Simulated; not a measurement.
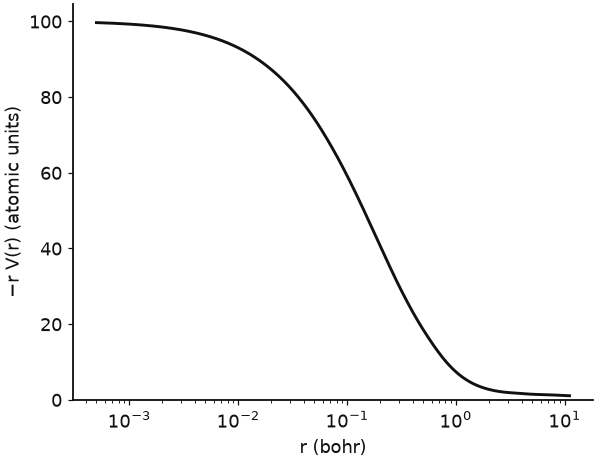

The fermium ion Fm⁺; electrons: [Rn] 5f12 7s1 (high spin). Computed with the in-house radial solver: scalar-relativistic Kohn-Sham, PBEsol, spin-polarised, spherical densities, point nucleus.

The plot shows the screened charge −r V(r) of the Kohn-Sham potential of spin up.

> What does the plot show?

Close to the nucleus it reaches 99.7, near the nuclear charge 100. It falls through 50.5, midway between the nuclear and the ionic charge, at r = 0.14 bohr, and stands at 1.07 at the end of the plot (r = 11 bohr); the net charge is +1. The exact potential would level off one unit above the net charge.

Timing: the run behind this needed 0.44 s (wall time) on one thread (processor not recorded).
